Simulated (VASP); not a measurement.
# Electron bands of 1T-PtSe₂ monolayer, by element

1T-PtSe₂ monolayer, a = 3.686 Å in the plane. Calculated in VASP with the r²SCAN functional (a plane-wave cutoff of 350 eV and 9 × 9 × 1 k-points). The size of the dots shows how much of each state lies on each element, as shares of the weight projected on atoms.

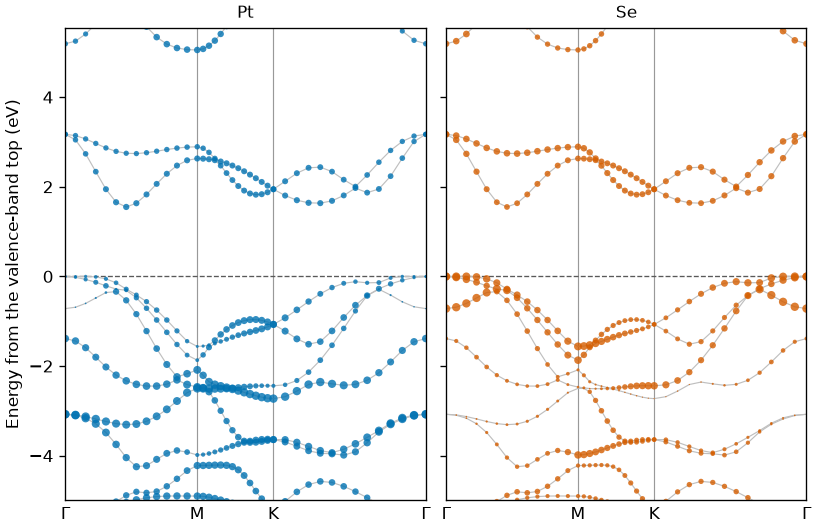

At the valence-band top, between Γ and M (about 15 % of the way from Γ), 86 % of the weight lies on Se and 14 % on Pt. At the conduction-band bottom, between Γ and M (about 46 % of the way from Γ), 54 % of the weight lies on Pt and 46 % on Se. Along this path the valence-band top lies between Γ and M (about 15 % of the way from Γ) and the conduction-band bottom between Γ and M (about 46 % of the way from Γ). That makes an indirect gap of 1.55 eV. Vertical transitions start at 1.80 eV, between Γ and M (about 38 % of the way from Γ). Another maximum, between Γ and K (about 8 % of the way from Γ), lies only 1 meV lower. Spin–orbit coupling is left out.

Run time: 35 s on 4 MPI ranks of AMD EPYC 9R45 (Zen 5), shared host (VASP, SCF and bands, r2SCAN+rVV10, PtSe2, 3 atoms, k-mesh 9×9×1, cutoff 350 eV).
